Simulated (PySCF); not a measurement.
# CuBr: spin-spin couplings, NMR shieldings

What do calculations give for the spin-spin couplings, NMR shieldings of CuBr (`[Cu][Br]`)?

Programs: PySCF 2.14.0, with routines of our own; each step states its level. All values are computed. Atoms count from 0.

## (1) The starting structure

2 atoms, charge 0, multiplicity 1; geometry from: GFN2-xTB.

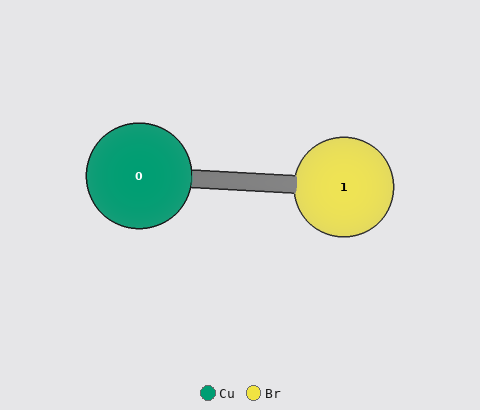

The starting geometry (copper teal, bromine yellow); sticks join atoms by distance alone.

## (2) Optimising the geometry at PBE0-D3(BJ)/def2-SVP

What the job is given:

```
{"job": {"xc": "PBE0", "basis": "def2-SVP", "d3": "d3bj", "grid": 1, "maxiter": 30, "shake": 0.01, "kind": "geom"}, "charge": 0, "multiplicity": 1}
Cu     1.109000    -0.028440     0.001330
Br    -1.091520    -0.000370    -0.013460
```

Command:

```bash
$ OMP_NUM_THREADS=1 python heavy_run.py task.json out
```

This one command runs all jobs of the session in turn.

Output:

```text
step   0  E = -4213.61981122  max force = 0.001297
step   1  E = -4213.61981322  max force = 0.000669
step   2  E = -4213.61981453  max force = 0.000245
optimisation converged
```

It took 7.2 s on 1 thread of Arm Neoverse N1, shared host.

Step by step:

| step | energy from step 0 (eV) | largest force component (eV/Å) |
| --- | --- | --- |
| 0 | 0.0000 | 0.0667 |
| 1 | -0.0001 | 0.0344 |
| 2 | -0.0001 | 0.0126 |

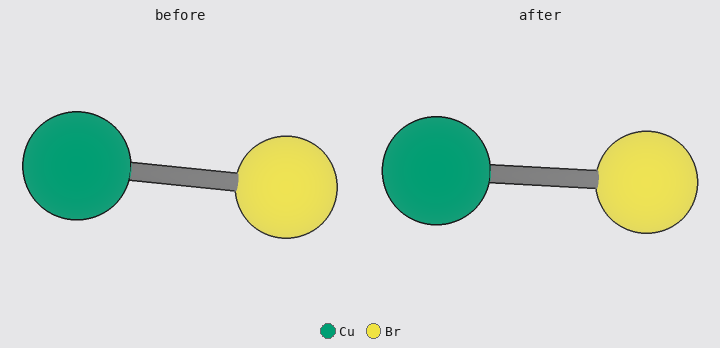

The geometry before (left) and after (right).

The bond:

| bond | before (Å) | after (Å) | change (Å) |
| --- | --- | --- | --- |
| Cu0–Br1 | 2.201 | 2.207 | +0.006 |

The next job starts from the end point, and lists it.

| at the end point | value |
| --- | --- |
| point group (found at 0.08 Å tolerance) | Cinfv |
| rotational constants (GHz, main isotopes) | 2.964, 2.964 |
| dipole moment (D) | 5.31 |

## (3) Spin-spin couplings: PW91/pcJ-1 Br:dyall-v2z Cu:dyall-v2z (PW91; grid level 1), spin–orbit

What the job is given:

```
{"job": {"kind": "hj", "xc": "PW91", "basis": {"default": "pcJ-1", "Br": "dyall-v2z", "Cu": "dyall-v2z"}, "rel": "so", "atoms": [1], "grid": 1}, "charge": 0, "multiplicity": 1}
Cu     1.106729    -0.074661     0.024650
Br    -1.095907     0.046396    -0.036498
```

With the program's defaults for keys left out, this is: PW91/pcJ-1 Br:dyall-v2z Cu:dyall-v2z indirect spin-spin coupling, X2C with spin-orbit coupling, screened-nuclear two-electron part, Gaussian nuclei, gas phase.

Output:

```text
spin-free SCF
final grid: 14776 points
cycle   1  E = -4247.5068122572  dE =  1.390e+01  |g| = 9.532e+00  |ddm| = 3.802e+00
cycle   2  E = -4216.7145308098  dE =  3.079e+01  |g| = 2.260e+01  |ddm| = 1.268e+01
cycle   3  E = -4252.3857654649  dE = -3.567e+01  |g| = 1.077e+01  |ddm| = 9.149e+00
cycle   4  E = -4256.7233646350  dE = -4.338e+00  |g| = 6.536e+00  |ddm| = 3.504e+00
cycle   5  E = -4260.4950210331  dE = -3.772e+00  |g| = 3.562e+00  |ddm| = 5.000e+00
cycle   6  E = -4259.5321312463  dE =  9.629e-01  |g| = 2.636e+00  |ddm| = 3.439e+00
cycle   7  E = -4261.4204968559  dE = -1.888e+00  |g| = 6.722e-01  |ddm| = 3.236e+00
cycle   8  E = -4261.5481504895  dE = -1.277e-01  |g| = 1.123e-01  |ddm| = 8.174e-01
cycle   9  E = -4261.5499149743  dE = -1.764e-03  |g| = 8.381e-02  |ddm| = 1.954e-01
cycle  10  E = -4261.5507234756  dE = -8.085e-04  |g| = 2.620e-02  |ddm| = 7.475e-02
cycle  11  E = -4261.5507938180  dE = -7.034e-05  |g| = 9.520e-03  |ddm| = 1.606e-02
cycle  12  E = -4261.5508058045  dE = -1.199e-05  |g| = 9.262e-04  |ddm| = 6.459e-03
cycle  13  E = -4261.5508059728  dE = -1.682e-07  |g| = 1.473e-04  |ddm| = 1.034e-03
cycle  14  E = -4261.5508059760  dE = -3.247e-09  |g| = 8.089e-05  |ddm| = 1.606e-04
converged SCF energy = -4261.5508059760
two-component SCF
cycle   1  E = -4261.4642891206  dE = -4.261e+03  |FDS-SDF| = 2.400e+01
cycle   2  E = -4261.6517008763  dE = -1.874e-01  |FDS-SDF| = 8.418e-03
cycle   3  E = -4261.6516977037  dE =  3.173e-06  |FDS-SDF| = 5.413e-03
cycle   4  E = -4261.6516869822  dE =  1.072e-05  |FDS-SDF| = 1.261e-02
cycle   5  E = -4261.6517009923  dE = -1.401e-05  |FDS-SDF| = 1.496e-03
cycle   6  E = -4261.6517017667  dE = -7.744e-07  |FDS-SDF| = 7.449e-04
cycle   7  E = -4261.6517018478  dE = -8.109e-08  |FDS-SDF| = 5.629e-05
cycle   8  E = -4261.6517018481  dE = -2.947e-10  |FDS-SDF| = 1.086e-05
converged, E = -4261.6517018481

Indirect spin-spin couplings
  i        j     bonds      J/Hz   K/1e19 T2/J   anisotropy/Hz
  1  79Br   0  63Cu   1     -101.78     -127.00      2566.1
```

Run time: 18 s. Hardware: 1 thread of Arm Neoverse N1, shared host.

In short:

| quantity | value |
| --- | --- |
| energy from spin-orbit coupling | -0.1009 Eh |

## (4) NMR shieldings: PW91/pcJ-1 Br:dyall-v2z Cu:dyall-v2z (PW91; point nuclei), spin–orbit

What the job is given:

```
{"job": {"kind": "hnmr", "xc": "PW91", "basis": {"default": "pcJ-1", "Br": "dyall-v2z", "Cu": "dyall-v2z"}, "rel": "so", "nucleus": "point"}, "charge": 0, "multiplicity": 1}
Cu     1.106729    -0.074661     0.024650
Br    -1.095907     0.046396    -0.036498
```

With the program's defaults for keys left out, this is: PW91/pcJ-1 Br:dyall-v2z Cu:dyall-v2z GIAO NMR shielding, X2C with spin-orbit coupling, screened-nuclear two-electron part, point nuclei, gas phase.

Output:

```text
spin-free SCF
coarse grid: 14776 points
cycle   1  E = -4247.5320727226  dE =  1.390e+01  |g| = 9.532e+00  |ddm| = 3.802e+00
cycle   2  E = -4216.7397265221  dE =  3.079e+01  |g| = 2.260e+01  |ddm| = 1.268e+01
cycle   3  E = -4252.4097837954  dE = -3.567e+01  |g| = 1.077e+01  |ddm| = 9.148e+00
cycle   4  E = -4256.7481555736  dE = -4.338e+00  |g| = 6.537e+00  |ddm| = 3.504e+00
cycle   5  E = -4260.5200098981  dE = -3.772e+00  |g| = 3.562e+00  |ddm| = 4.999e+00
cycle   6  E = -4259.5558157614  dE =  9.642e-01  |g| = 2.638e+00  |ddm| = 3.440e+00
cycle   7  E = -4261.4458071675  dE = -1.890e+00  |g| = 6.718e-01  |ddm| = 3.236e+00
cycle   8  E = -4261.5733834634  dE = -1.276e-01  |g| = 1.126e-01  |ddm| = 8.179e-01
cycle   9  E = -4261.5751659188  dE = -1.782e-03  |g| = 8.383e-02  |ddm| = 1.957e-01
cycle  10  E = -4261.5759740482  dE = -8.081e-04  |g| = 2.623e-02  |ddm| = 7.480e-02
cycle  11  E = -4261.5760445398  dE = -7.049e-05  |g| = 9.519e-03  |ddm| = 1.611e-02
cycle  12  E = -4261.5760565252  dE = -1.199e-05  |g| = 9.280e-04  |ddm| = 6.461e-03
cycle  13  E = -4261.5760566942  dE = -1.689e-07  |g| = 1.482e-04  |ddm| = 1.037e-03
final grid: 26112 points
cycle  14  E = -4261.5763107107  dE = -1.878e-07  |g| = 7.407e-04  |ddm| = 4.514e-04
cycle  15  E = -4261.5763104731  dE =  2.376e-07  |g| = 1.682e-03  |ddm| = 9.427e-04
cycle  16  E = -4261.5763106978  dE = -2.247e-07  |g| = 6.669e-04  |ddm| = 9.001e-04
cycle  17  E = -4261.5763107134  dE = -1.557e-08  |g| = 2.609e-04  |ddm| = 4.380e-04
cycle  18  E = -4261.5763107308  dE = -1.739e-08  |g| = 2.255e-05  |ddm| = 2.900e-04
cycle  19  E = -4261.5763107309  dE = -9.641e-11  |g| = 3.077e-06  |ddm| = 1.863e-05
converged SCF energy = -4261.5763107309
two-component SCF
cycle   1  E = -4261.4897920429  dE = -4.261e+03  |FDS-SDF| = 2.400e+01
cycle   2  E = -4261.6772074034  dE = -1.874e-01  |FDS-SDF| = 8.371e-03
cycle   3  E = -4261.6772050473  dE =  2.356e-06  |FDS-SDF| = 4.205e-03
cycle   4  E = -4261.6771963977  dE =  8.650e-06  |FDS-SDF| = 1.036e-02
cycle   5  E = -4261.6772074921  dE = -1.109e-05  |FDS-SDF| = 1.642e-03
cycle   6  E = -4261.6772082961  dE = -8.040e-07  |FDS-SDF| = 7.357e-04
cycle   7  E = -4261.6772083648  dE = -6.872e-08  |FDS-SDF| = 5.774e-05
cycle   8  E = -4261.6772083651  dE = -2.847e-10  |FDS-SDF| = 1.118e-05
converged, E = -4261.6772083651

Field gradients (au) and densities at the nuclei (bohr^-3)
atom        Vxx        Vyy        Vzz        centre      nuclear mean
  0 Cu    -0.5399    -0.5399     1.0798      20567.265      20567.265
  1 Br    -2.5335    -2.5344     5.0679      40940.693      40940.693
without picture change
  1 Br                           5.2342                     67093.031

Core orbital energies (eV)
atom   shell        mean    spread
  0 Cu 1s        -8845.601   0.000
  0 Cu 2s        -1062.833   0.000
  0 Cu 3s         -115.603   0.000
  0 Cu 2p1/2      -931.216   0.000
  0 Cu 2p3/2      -910.982   0.065
  0 Cu 3p1/2       -74.872   0.000
  0 Cu 3p3/2       -72.288   0.222
  1 Br 1s       -13302.672   0.000
  1 Br 2s        -1729.691   0.000
  1 Br 3s         -235.970   0.000
  1 Br 4s          -19.016   0.000
  1 Br 2p1/2     -1557.365   0.000
  1 Br 2p3/2     -1510.327   0.052
  1 Br 3p1/2      -176.138   0.000
  1 Br 3p3/2      -169.327   0.162
  1 Br 3d3/2       -65.555   0.167
  1 Br 3d5/2       -64.503   0.222

vertical triplet (scalar unrestricted SCF): 1.829 eV

Shielding tensors (ppm)
atom      isotropic    diamagn.    paramagn.     s11        s22        s33       span
  0 Cu     1554.31     2323.91     -769.59    1056.06    1056.09    2550.80    1494.74
  1 Br     3287.20     2986.35      300.85    3259.91    3259.92    3341.77      81.86
```

Run time: 34 s. Hardware: 1 thread of Arm Neoverse N1, shared host; peak memory 0.67 GiB.

Key values:

| quantity | value |
| --- | --- |
| energy from spin-orbit coupling | -0.1009 Eh |

## (5) NMR shieldings: KT2/pcJ-1 Br:dyall-v2z Cu:dyall-v2z (grid level 4; scale 0.99), spin–orbit

What the job is given:

```
{"job": {"kind": "hnmr", "xc": "KT2", "basis": {"default": "pcJ-1", "Br": "dyall-v2z", "Cu": "dyall-v2z"}, "rel": "so", "grid": 4}, "charge": 0, "multiplicity": 1}
Cu     1.095662    -0.073914     0.024403
Br    -1.084948     0.045932    -0.036133
```

Level: KT2/pcJ-1 Br:dyall-v2z Cu:dyall-v2z GIAO NMR shielding, X2C with spin-orbit coupling, screened-nuclear two-electron part, Gaussian nuclei, gas phase.

Output:

```text
spin-free SCF
coarse grid: 14776 points
cycle   1  E = -4276.5437350325  dE =  2.293e+00  |g| = 4.705e+00  |ddm| = 1.987e+00
cycle   2  E = -4264.8896430197  dE =  1.165e+01  |g| = 1.162e+01  |ddm| = 6.561e+00
cycle   3  E = -4277.8610963300  dE = -1.297e+01  |g| = 3.661e+00  |ddm| = 6.103e+00
cycle   4  E = -4275.3603579743  dE =  2.501e+00  |g| = 3.385e+00  |ddm| = 3.501e+00
cycle   5  E = -4278.8691421194  dE = -3.509e+00  |g| = 7.618e-01  |ddm| = 3.191e+00
cycle   6  E = -4278.9201333963  dE = -5.099e-02  |g| = 2.665e-01  |ddm| = 6.309e-01
cycle   7  E = -4278.9333899632  dE = -1.326e-02  |g| = 3.108e-02  |ddm| = 2.646e-01
cycle   8  E = -4278.9335379716  dE = -1.480e-04  |g| = 1.067e-02  |ddm| = 2.809e-02
cycle   9  E = -4278.9335489834  dE = -1.101e-05  |g| = 8.023e-03  |ddm| = 1.717e-02
cycle  10  E = -4278.9335618932  dE = -1.291e-05  |g| = 7.303e-04  |ddm| = 6.689e-03
cycle  11  E = -4278.9335619291  dE = -3.591e-08  |g| = 2.263e-04  |ddm| = 5.608e-04
final grid: 60568 points
cycle  12  E = -4278.9332726046  dE = -6.978e-06  |g| = 5.252e-02  |ddm| = 6.306e-04
cycle  13  E = -4278.9332713463  dE =  1.258e-06  |g| = 4.359e-03  |ddm| = 1.893e-03
cycle  14  E = -4278.9332486713  dE =  2.268e-05  |g| = 1.778e-02  |ddm| = 7.861e-03
cycle  15  E = -4278.9332726844  dE = -2.401e-05  |g| = 1.260e-04  |ddm| = 6.321e-03
cycle  16  E = -4278.9332726855  dE = -1.007e-09  |g| = 2.819e-05  |ddm| = 8.543e-05
converged SCF energy = -4278.9332726855
two-component SCF
cycle   1  E = -4278.8464176166  dE = -4.279e+03  |FDS-SDF| = 2.406e+01
cycle   2  E = -4279.0340333801  dE = -1.876e-01  |FDS-SDF| = 8.538e-03
cycle   3  E = -4279.0340325924  dE =  7.877e-07  |FDS-SDF| = 2.977e-03
cycle   4  E = -4279.0340282872  dE =  4.305e-06  |FDS-SDF| = 6.955e-03
cycle   5  E = -4279.0340336585  dE = -5.371e-06  |FDS-SDF| = 1.248e-03
cycle   6  E = -4279.0340338969  dE = -2.384e-07  |FDS-SDF| = 6.334e-04
cycle   7  E = -4279.0340339828  dE = -8.596e-08  |FDS-SDF| = 5.046e-05
cycle   8  E = -4279.0340339830  dE = -2.019e-10  |FDS-SDF| = 9.674e-06
converged, E = -4279.0340339830

Field gradients (au) and densities at the nuclei (bohr^-3)
atom        Vxx        Vyy        Vzz        centre      nuclear mean
  0 Cu    -0.4894    -0.4894     0.9788      20799.431      20785.368
  1 Br    -2.3866    -2.3866     4.7732      41403.379      41338.738
without picture change
  1 Br                           4.9304                     67313.097

Core orbital energies (eV)
atom   shell        mean    spread
  0 Cu 1s        -8881.539   0.000
  0 Cu 2s        -1069.579   0.000
  0 Cu 3s         -117.213   0.000
  0 Cu 2p1/2      -935.879   0.000
  0 Cu 2p3/2      -915.553   0.049
  0 Cu 3p1/2       -75.717   0.000
  0 Cu 3p3/2       -73.139   0.229
  1 Br 1s       -13347.484   0.000
  1 Br 2s        -1738.931   0.000
  1 Br 3s         -239.304   0.000
  1 Br 4s          -19.040   0.000
  1 Br 2p1/2     -1564.090   0.000
  1 Br 2p3/2     -1516.890   0.045
  1 Br 3p1/2      -178.515   0.000
  1 Br 3p3/2      -171.689   0.154
  1 Br 3d3/2       -66.970   0.158
  1 Br 3d5/2       -65.908   0.209

Shielding tensors (ppm)
atom      isotropic    diamagn.    paramagn.     s11        s22        s33       span
  0 Cu     1654.73     2330.61     -675.88    1200.89    1200.90    2562.41    1361.52
  1 Br     3323.95     2992.67      331.27    3303.29    3303.29    3365.26      61.98
```

Wall time 52 s (1 thread of Arm Neoverse N1, shared host); peak memory 0.75 GiB.

All coordinates were scaled by 0.99, so these values belong to a distorted geometry and are kept out of the summary.

(Continued in part 2 of 2.)
